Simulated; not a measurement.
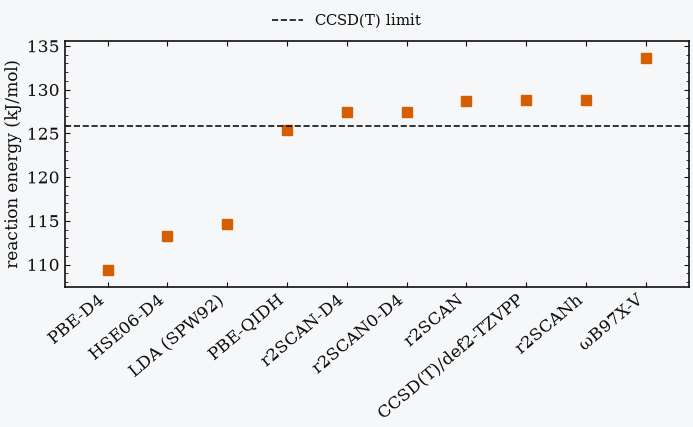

Electronic reaction energy of AlSiH₃F₂ (F[SiH](F)[AlH2]) + GeH₄ ([GeH4]) → AlGeSiH₆F (F[SiH]([AlH2])[GeH3]) + HF (F) (SMILES in brackets) at several levels (functionals in def2-TZVPP unless a basis is named), isolated molecules at PBE0-D4 triple-zeta geometries, minima by their frequencies, no zero-point or thermal terms. The line is frozen-core CCSD(T) at the basis limit (MP2 extrapolated from triple and quadruple zeta, plus CCSD(T) less MP2 in a smaller set). PBE-QIDH holds a correlation term that converges slowly with the basis, so part of the distance to the limit is basis error. No dispersion term is added to PBE-QIDH, r2SCAN and r2SCANh. The distance of CCSD(T)/def2-TZVPP to the limit includes basis error.

### Which level comes closest to the line (CCSD(T) limit), and which misses most?

Closest PBE-QIDH (125.4 kJ/mol), against 125.8 kJ/mol; farthest PBE-D4 (109.4 kJ/mol).

### Give the values.

```tsv
level	kJ/mol	less CCSD(T) limit
PBE-D4	109.4	−16.4
HSE06-D4	113.3	−12.5
LDA (SPW92)	114.6	−11.2
PBE-QIDH	125.4	−0.4
r2SCAN-D4	127.4	1.6
r2SCAN0-D4	127.5	1.7
r2SCAN	128.7	2.9
CCSD(T)/def2-TZVPP	128.8	3.0
r2SCANh	128.8	3.0
ωB97X-V	133.6	7.8
CCSD(T) limit	125.8	0.0
```

Note: no scalar relativity up to krypton; outer-core shells are correlated without core-valence functions, which makes the correlated values less sure.
